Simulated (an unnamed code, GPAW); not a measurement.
# A 13-layer slab of Mo(100): work function by functional and basis, part 2 of 3

How far do functional and basis move the work function of a 13-layer slab of Mo(100)?

GPAW 26.7.0 and the unnamed code; unnamed-code plane waves; slab in vacuum with a dipole correction, relaxation; PAW set soft_1 (the session's first sound run).

So far: The starting structure; Relaxing the atoms.

## (2) Relaxing the atoms (continued)

The electrostatic potential energy of an electron (with the applied field's), less the Fermi level, planar mean oscillates, so the rows of the table below give means over windows of 1.61 Å about each position, cut where the curve ends. Its maxima inside the range that stand out by 2 % of the span (Å: eV): 7.7: -8.55, 9.4: -9.06, 11.0: -9.01, 12.6: -9.14, 14.0: -9.12, 15.6: -8.82, 17.3: -8.66, 18.9: -9.21, 20.5: -8.53, 21.9: -9.44, 23.5: -8.00, 25.2: -12.3. Its minima: 7.0: -15.3, 8.6: -15.7, 10.1: -15.8, 11.7: -15.8, 13.3: -15.9, 14.9: -15.8, 16.5: -15.8, 18.1: -15.7, 19.6: -15.8, 21.2: -15.7, 22.8: -15.7, 24.4: -16.0, 25.7: -15.6.

Electrostatic potential energy of an electron (with the applied field's), less the Fermi level, planar mean against z; means over each step:

```csv
z (Å),"electrostatic potential energy of an electron (with the applied field's), less the Fermi level, planar mean (eV)"
0.81,3.93
2.42,3.93
4.02,3.84
5.63,0.769
7.24,-11.7
8.85,-12.5
10.46,-12.5
12.07,-12.5
13.68,-12.6
15.29,-12.5
16.90,-12.4
18.51,-12.7
20.12,-12.3
21.73,-12.7
23.34,-11.9
24.95,-14.2
26.56,-5.23
28.17,3.55
29.78,3.86
31.39,3.87
```

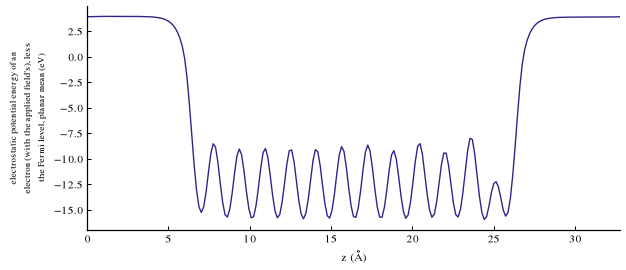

Electrostatic potential energy of an electron (with the applied field's), less the Fermi level, planar mean, plotted against z.

The valence density, planar mean oscillates, so the rows of the table below give means over windows of 1.61 Å about each position, cut where the curve ends. Its maxima inside the range that stand out by 2 % of the span (Å: e/Å³): 7.0: 1.17, 8.6: 1.18, 10.1: 1.19, 11.7: 1.19, 13.3: 1.20, 14.9: 1.19, 16.5: 1.19, 18.1: 1.18, 19.6: 1.19, 21.2: 1.19, 22.8: 1.19, 24.4: 1.21, 25.7: 1.19. Its minima: 7.7: 0.562, 9.4: 0.547, 11.0: 0.552, 12.6: 0.561, 14.0: 0.557, 15.6: 0.540, 17.3: 0.531, 18.9: 0.560, 20.5: 0.529, 21.9: 0.586, 23.5: 0.499, 25.2: 0.760.

Valence density, planar mean against z; means over each step:

```csv
z (Å),"valence density, planar mean (e/Å³)"
2.42,7.4e-5
4.02,0.00236
5.63,0.112
7.24,0.866
8.85,0.891
10.46,0.894
12.07,0.895
13.68,0.896
15.29,0.891
16.90,0.886
18.51,0.902
20.12,0.881
21.73,0.911
23.34,0.860
24.95,1.02
26.56,0.473
28.17,0.00843
29.78,2.6e-4
31.39,7.9e-6
```

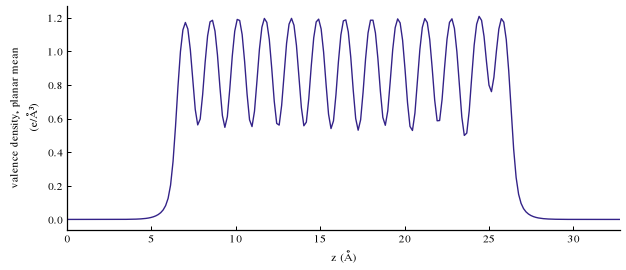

Valence density, planar mean, plotted against z.

The relaxation lowered the energy of the cell by 0.146 eV.

## (3) The slab's potential

The work function is the vacuum plateau of the electrostatic potential less the Fermi level; a dipole layer lets the two faces have plateaus of their own.

This step: GPAW, PAW setups; slab in vacuum (GPAW 26.7.0).

The input, run.py:

```python
import json
import numpy as np
from ase import Atoms
from gpaw import GPAW, PW

slab = Atoms(
    ['Mo', 'Mo', 'Mo', 'Mo', 'Mo', 'Mo', 'Mo', 'Mo', 'Mo', 'Mo', 'Mo', 'Mo', 'Mo'],
    positions=[
        [0.00000, 0.00000, 7.00000],
        [1.57500, 1.57500, 8.57500],
        [0.00000, 0.00000, 10.15000],
        [1.57500, 1.57500, 11.72500],
        [0.00000, 0.00000, 13.30000],
        [1.57500, 1.57500, 14.87500],
        [0.00000, -0.00000, 16.46176],
        [1.57500, 1.57500, 18.05714],
        [0.00000, -0.00000, 19.62244],
        [1.57500, 1.57500, 21.22704],
        [0.00000, 0.00000, 22.78036],
        [1.57500, 1.57500, 24.42173],
        [-0.00000, 0.00000, 25.80714]],
    cell=[[3.15, 0.0, 0.0], [0.0, 3.15, 0.0], [0.0, 0.0, 32.9]],
    pbc=[True, True, False])

slab.calc = GPAW(mode=PW(400), xc='PBE', kpts={'size': (10, 10, 1), 'gamma': True},
                 occupations={'name': 'fermi-dirac', 'width': 0.1}, nbands='160%',
                 convergence={'density': 1e-05}, maxiter=200,
                 poissonsolver={'dipolelayer': 'xy'},
                 symmetry={'tolerance': 1e-3}, txt='slab.txt')
result = {}
energy = slab.get_potential_energy()
fermi = slab.calc.get_fermi_level()
v = slab.calc.get_electrostatic_potential().mean((0, 1)) - fermi
n = slab.calc.get_pseudo_density().mean((0, 1))
L = slab.cell[2, 2]
z = np.arange(len(v)) * L / len(v)
low, high = slab.positions[:, 2].min(), slab.positions[:, 2].max()
below, above = np.interp([low - 4.8, high + 4.8], z, v)
slopes = [np.interp(x, z, np.gradient(v, z)) for x in (low - 4.8, high + 4.8)]
eps = np.array([[slab.calc.get_eigenvalues(k, s) for k in range(len(slab.calc.get_ibz_k_points()))]
                for s in range(slab.calc.get_number_of_spins())]) - fermi
top, bottom = eps[eps < 0].max(), eps[eps > 0].min()
dipole = slab.get_dipole_moment()[2]
print(f'energy {energy:.4f} eV, Fermi level {fermi:.4f} eV, dipole {dipole:.5f} e A')
print(f'potential 4.8 A off the faces, from the Fermi level: lower {below:.4f} eV, upper {above:.4f} eV')
print(f'slope of the potential there: lower {slopes[0]:.5f}, upper {slopes[1]:.5f} eV/A')
print(f'nearest levels on the mesh: {top:.4f} and {bottom:.4f} eV')
print('magnetic moment', round(slab.get_magnetic_moment(), 3))
result.update(energy=energy, fermi=fermi, dipole=dipole, below=below, above=above, slopes=slopes, edges=[top, bottom],
              z=z.tolist(), v=v.tolist(), n=n.tolist(), positions=slab.positions.tolist(),
              forces=slab.get_forces(apply_constraint=False).tolist(), moments=slab.get_magnetic_moments().tolist())
json.dump(result, open('result.json', 'w'))
```

Launch:

```bash
$ OMP_NUM_THREADS=1 OPENBLAS_NUM_THREADS=1 python run.py
```

Numbers of over 12 decimals in the logs are rounded to 6 here.

The log of the run:

```text
energy -141.9436 eV, Fermi level 6.9671 eV, dipole 0.00367 e A
potential 4.8 A off the faces, from the Fermi level: lower 3.9309 eV, upper 3.8640 eV
slope of the potential there: lower -0.00258, upper 0.00236 eV/A
nearest levels on the mesh: -0.0034 and 0.0015 eV
magnetic moment 0.0
```

Numbers from this step:

| Item | Value |
| --- | --- |
| dipole along the normal | 0.003670 e·Å |
| levels nearest the Fermi level on the mesh | -0.003408, 0.001520 eV from the Fermi level |
| upper work function | 3.864 eV |
| lower work function | 3.931 eV |

The electrostatic potential energy of an electron (without an applied field's), less the Fermi level, planar mean oscillates, so the rows of the table below give means over windows of 1.54 Å about each position, cut where the curve ends. Its maxima inside the range that stand out by 2 % of the span (Å: eV): 7.8: -7.38, 9.4: -7.89, 10.9: -7.87, 12.5: -7.89, 14.1: -7.87, 15.7: -7.82, 17.3: -7.55, 18.9: -8.24, 20.4: -7.55, 22.0: -8.08, 23.6: -6.95, 25.1: -10.7. Its minima: 7.0: -19.1, 8.5: -19.5, 10.2: -19.7, 11.7: -19.7, 13.3: -19.7, 14.9: -19.7, 16.4: -19.7, 18.1: -19.7, 19.6: -19.7, 21.2: -19.5, 22.8: -19.5, 24.5: -19.8, 25.8: -19.4.

The electrostatic potential energy of an electron (without an applied field's), less the Fermi level, planar mean by z; means over each step:

```csv
z (Å),"electrostatic potential energy of an electron (without an applied field's), less the Fermi level, planar mean (eV)"
0.77,3.93
2.31,3.93
3.85,3.87
5.39,2.25
6.93,-12.2
8.47,-13.4
10.01,-13.6
11.55,-13.6
13.09,-13.7
14.63,-13.6
16.17,-13.5
17.71,-13.4
19.25,-13.6
20.79,-13.2
22.33,-13.6
23.87,-12.8
25.41,-14.9
26.95,-0.775
28.49,3.71
30.03,3.86
31.57,3.86
```

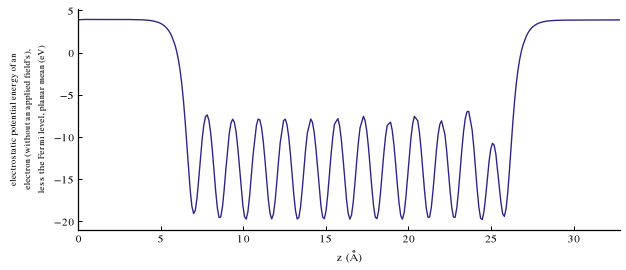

Electrostatic potential energy of an electron (without an applied field's), less the Fermi level, planar mean, plotted against z.

The pseudo valence density, planar mean oscillates, so the rows of the table below give means over windows of 1.64 Å about each position, cut where the curve ends. Its maxima inside the range that stand out by 2 % of the span (Å: e/Å³): 7.0: 1.44, 8.6: 1.43, 10.1: 1.43, 11.7: 1.47, 13.4: 1.44, 14.8: 1.43, 16.4: 1.46, 18.1: 1.45, 19.5: 1.41, 21.2: 1.45, 22.8: 1.45, 24.5: 1.47, 25.7: 1.40. Its minima: 7.8: 0.494, 9.5: 0.498, 10.9: 0.486, 12.5: 0.484, 14.2: 0.501, 15.6: 0.479, 17.3: 0.471, 18.9: 0.500, 20.4: 0.472, 22.0: 0.498, 23.6: 0.444, 25.1: 0.629.

The pseudo valence density, planar mean by z; means over each step:

```csv
z (Å),"pseudo valence density, planar mean (e/Å³)"
2.46,8.4e-5
4.10,0.00285
5.74,0.140
7.38,0.877
9.02,0.896
10.66,0.903
12.30,0.908
13.94,0.911
15.58,0.904
17.22,0.898
18.86,0.921
20.50,0.891
22.14,0.925
23.78,0.868
25.42,0.990
27.06,0.148
28.70,0.00279
30.34,8.1e-5
```

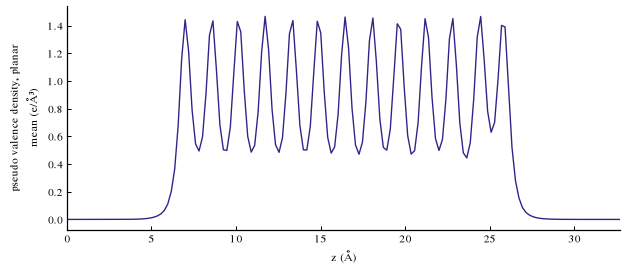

Pseudo valence density, planar mean against z.

Force by atom:

```csv
atom,x (eV/Å),y (eV/Å),z (eV/Å),size
Mo1,0.00,0.00,1.35,1.35
Mo2,0.00,0.00,-1.32,1.32
Mo3,0.00,0.00,-0.14,0.14
Mo4,0.00,0.00,-0.03,0.03
Mo5,0.00,0.00,0.07,0.07
Mo6,0.00,0.00,0.09,0.09
Mo7,0.00,0.00,0.00,0.00
Mo8,0.00,0.00,-0.01,0.01
Mo9,0.00,0.00,0.00,0.00
Mo10,0.00,0.00,0.00,0.00
Mo11,0.00,0.00,0.01,0.01
Mo12,0.00,0.00,-0.03,0.03
Mo13,0.00,0.00,0.02,0.02
```

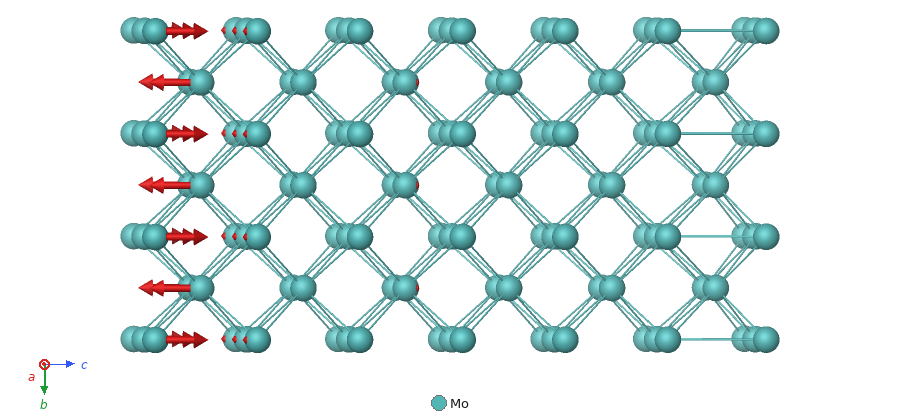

Force as arrows, the longest 1.35 eV/Å. 2×3×1 cells are drawn. Some periodic images of atoms are drawn too.

The potential is flat to 0.003 eV/Å where it is read, so the vacuum is wide enough. The geometry is the other program's minimum; here the largest force on a free atom is 0.034 eV/Å.

## (4) Self-consistent run: xc = "revPBE"

The same geometry under revPBE, to see how far the functional moves the levels against the vacuum.

run.py, as its differences from that of step 3:

```diff
@@ -24,3 +24,3 @@
 
-slab.calc = GPAW(mode=PW(400), xc='PBE', kpts={'size': (10, 10, 1), 'gamma': True},
+slab.calc = GPAW(mode=PW(400), xc='revPBE', kpts={'size': (10, 10, 1), 'gamma': True},
                  occupations={'name': 'fermi-dirac', 'width': 0.1}, nbands='160%',
```

The log of the run:

```text
energy -136.2671 eV, Fermi level 7.0529 eV, dipole 0.00388 e A
potential 4.8 A off the faces, from the Fermi level: lower 3.7784 eV, upper 3.7076 eV
slope of the potential there: lower -0.00288, upper 0.00265 eV/A
nearest levels on the mesh: -0.0010 and 0.0024 eV
magnetic moment 0.0
```

This step gave:

- dipole along the normal: 0.003881 e·Å
- levels nearest the Fermi level on the mesh: -9.83e-4, 0.002406 eV from the Fermi level
- upper work function: 3.708 eV
- lower work function: 3.778 eV

The electrostatic potential energy of an electron (without an applied field's), less the Fermi level, planar mean oscillates, so the rows of the table below give means over windows of 1.54 Å about each position, cut where the curve ends. Its maxima inside the range that stand out by 2 % of the span (Å: eV): 7.8: -7.43, 9.4: -7.95, 10.9: -7.93, 12.5: -7.94, 14.1: -7.92, 15.7: -7.87, 17.3: -7.61, 18.9: -8.29, 20.4: -7.60, 22.0: -8.13, 23.6: -7.01, 25.1: -10.8. Its minima: 7.0: -19.1, 8.5: -19.6, 10.2: -19.8, 11.7: -19.7, 13.3: -19.8, 14.9: -19.7, 16.4: -19.8, 18.1: -19.7, 19.6: -19.8, 21.2: -19.6, 22.8: -19.6, 24.5: -19.8, 25.8: -19.4.

Electrostatic potential energy of an electron (without an applied field's), less the Fermi level, planar mean against z; means over each step:

```csv
z (Å),"electrostatic potential energy of an electron (without an applied field's), less the Fermi level, planar mean (eV)"
0.77,3.78
2.31,3.78
3.85,3.72
5.39,2.13
6.93,-12.2
8.47,-13.5
10.01,-13.7
11.55,-13.6
13.09,-13.7
14.63,-13.7
16.17,-13.6
17.71,-13.5
19.25,-13.7
20.79,-13.2
22.33,-13.7
23.87,-12.8
25.41,-15.0
26.95,-0.871
28.49,3.55
30.03,3.70
31.57,3.71
```

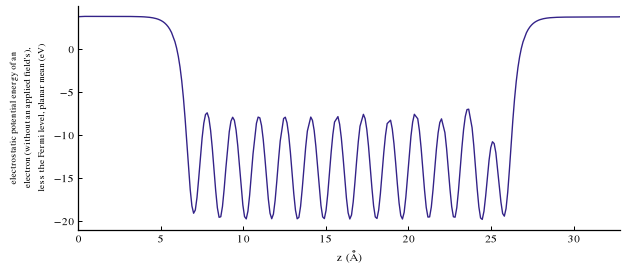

Electrostatic potential energy of an electron (without an applied field's), less the Fermi level, planar mean, plotted against z.

The pseudo valence density, planar mean oscillates, so the rows of the table below give means over windows of 1.64 Å about each position, cut where the curve ends. Its maxima inside the range that stand out by 2 % of the span (Å: e/Å³): 7.0: 1.44, 8.6: 1.43, 10.1: 1.43, 11.7: 1.47, 13.4: 1.44, 14.8: 1.43, 16.4: 1.46, 18.1: 1.45, 19.5: 1.41, 21.2: 1.45, 22.8: 1.45, 24.5: 1.47, 25.7: 1.40. Its minima: 7.8: 0.494, 9.5: 0.498, 10.9: 0.486, 12.5: 0.484, 14.2: 0.501, 15.6: 0.478, 17.3: 0.470, 18.9: 0.500, 20.4: 0.471, 22.0: 0.497, 23.6: 0.444, 25.1: 0.629.

The pseudo valence density, planar mean by z; means over each step:

```csv
z (Å),"pseudo valence density, planar mean (e/Å³)"
2.46,8.6e-5
4.10,0.00276
5.74,0.140
7.38,0.877
9.02,0.896
10.66,0.903
12.30,0.908
13.94,0.911
15.58,0.904
17.22,0.898
18.86,0.921
20.50,0.891
22.14,0.925
23.78,0.868
25.42,0.990
27.06,0.148
28.70,0.00270
30.34,8.2e-5
```

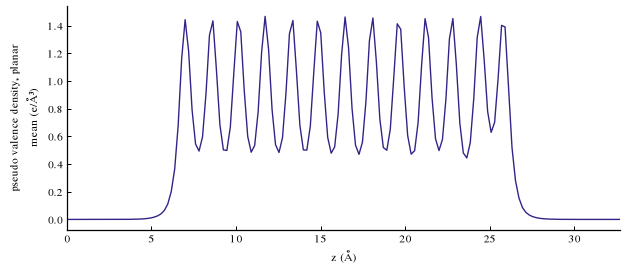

Pseudo valence density, planar mean against z.

Force by atom:

```csv
atom,x (eV/Å),y (eV/Å),z (eV/Å),size
Mo1,0.00,0.00,1.18,1.18
Mo2,0.00,0.00,-1.33,1.33
Mo3,0.00,0.00,-0.13,0.13
Mo4,0.00,0.00,-0.03,0.03
Mo5,0.00,0.00,0.07,0.07
Mo6,0.00,0.00,0.09,0.09
Mo7,0.00,0.00,0.00,0.00
Mo8,0.00,0.00,-0.01,0.01
Mo9,0.00,0.00,0.01,0.01
Mo10,0.00,0.00,0.00,0.00
Mo11,0.00,0.00,0.01,0.01
Mo12,0.00,0.00,-0.05,0.05
Mo13,0.00,0.00,0.20,0.20
```

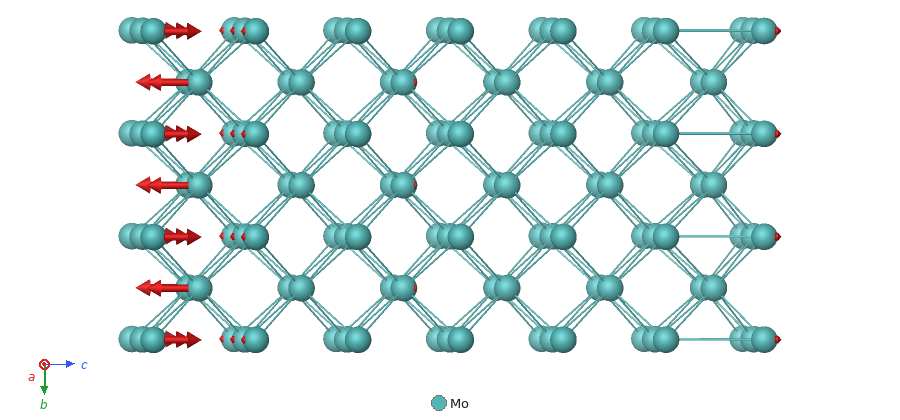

Force as arrows, the longest 1.33 eV/Å. 2×3×1 cells are drawn. Some periodic images of atoms are drawn too.

The upper face's work function is 3.708 eV, against 3.864 eV in the first plane-wave PBE run at this geometry.

## (5) Self-consistent run: xc = "vdW-DF2"

The same geometry under vdW-DF2, to see how far the functional moves the levels against the vacuum (the van der Waals functionals take revPBE setups).

run.py, as its differences from that of step 4:

```diff
@@ -24,3 +24,3 @@
 
-slab.calc = GPAW(mode=PW(400), xc='revPBE', kpts={'size': (10, 10, 1), 'gamma': True},
+slab.calc = GPAW(mode=PW(400), xc='vdW-DF2', kpts={'size': (10, 10, 1), 'gamma': True},
                  occupations={'name': 'fermi-dirac', 'width': 0.1}, nbands='160%',
```

The log of the run:

```text
energy -1203.1284 eV, Fermi level 6.9461 eV, dipole 0.00236 e A
potential 4.8 A off the faces, from the Fermi level: lower 4.3711 eV, upper 4.3279 eV
slope of the potential there: lower -0.00408, upper 0.00393 eV/A
nearest levels on the mesh: -0.0054 and 0.0058 eV
magnetic moment 0.0
```

Numbers from this step:

- dipole along the normal: 0.002361 e·Å
- levels nearest the Fermi level on the mesh: -0.005412, 0.005836 eV from the Fermi level
- upper work function: 4.328 eV
- lower work function: 4.371 eV

The upper face's work function is 4.328 eV, against 3.864 eV in the first plane-wave PBE run at this geometry.

## (6) OptPBE vdW: xc = "optPBE-vdW"

The same geometry under optPBE-vdW, to see how far the functional moves the levels against the vacuum (the van der Waals functionals take revPBE setups).

run.py, as its differences from that of step 5:

```diff
@@ -24,3 +24,3 @@
 
-slab.calc = GPAW(mode=PW(400), xc='vdW-DF2', kpts={'size': (10, 10, 1), 'gamma': True},
+slab.calc = GPAW(mode=PW(400), xc='optPBE-vdW', kpts={'size': (10, 10, 1), 'gamma': True},
                  occupations={'name': 'fermi-dirac', 'width': 0.1}, nbands='160%',
```

The log of the run:

```text
energy -316.4388 eV, Fermi level 6.8758 eV, dipole 0.00281 e A
potential 4.8 A off the faces, from the Fermi level: lower 4.1646 eV, upper 4.1134 eV
slope of the potential there: lower -0.00449, upper 0.00424 eV/A
nearest levels on the mesh: -0.0075 and 0.0046 eV
magnetic moment 0.0
```

Numbers from this step:

```yaml
dipole_along_the_normal: 0.002810 e·Å
levels_nearest_the_fermi_level_on_the_mesh: -0.007530, 0.004633 eV from the Fermi level
upper_work_function: 4.113 eV
lower_work_function: 4.165 eV
```

The electrostatic potential energy of an electron (without an applied field's), less the Fermi level, planar mean oscillates, so the rows of the table below give means over windows of 1.54 Å about each position, cut where the curve ends. Its maxima inside the range that stand out by 2 % of the span (Å: eV): 7.8: -7.38, 9.4: -7.89, 10.9: -7.87, 12.5: -7.88, 14.1: -7.87, 15.7: -7.82, 17.3: -7.55, 18.9: -8.23, 20.4: -7.55, 22.0: -8.07, 23.6: -6.96, 25.1: -10.7. Its minima: 7.0: -19.0, 8.5: -19.5, 10.2: -19.7, 11.7: -19.7, 13.3: -19.7, 14.9: -19.7, 16.4: -19.7, 18.1: -19.6, 19.6: -19.7, 21.2: -19.5, 22.8: -19.5, 24.5: -19.8, 25.8: -19.4.

Electrostatic potential energy of an electron (without an applied field's), less the Fermi level, planar mean against z; means over each step:

```csv
z (Å),"electrostatic potential energy of an electron (without an applied field's), less the Fermi level, planar mean (eV)"
0.77,4.16
2.31,4.16
3.85,4.08
5.39,2.37
6.93,-12.1
8.47,-13.4
10.01,-13.6
11.55,-13.5
13.09,-13.7
14.63,-13.6
16.17,-13.5
17.71,-13.4
19.25,-13.6
20.79,-13.2
22.33,-13.6
23.87,-12.8
25.41,-14.9
26.95,-0.687
28.49,3.92
30.03,4.11
31.57,4.12
```

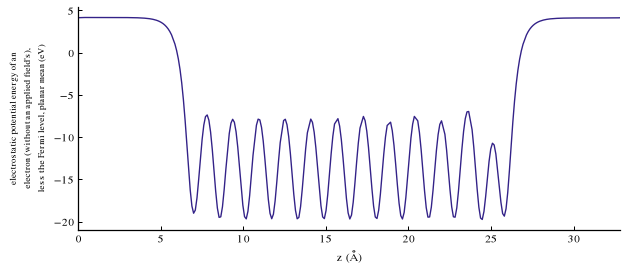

Electrostatic potential energy of an electron (without an applied field's), less the Fermi level, planar mean against z.

The upper face's work function is 4.113 eV, against 3.864 eV in the first plane-wave PBE run at this geometry.

(Part 2 of 3 ends here.)

[Logs are printed without paths, hosts, clocks, repeated set-up lines and the standing remarks that a program may print on its own settings, such as how far it seeks lower states.]

[Hosts, paths, dates, database ids (printed as entryN), source tags and the programs' standing remarks are cut or masked in the printed files.]
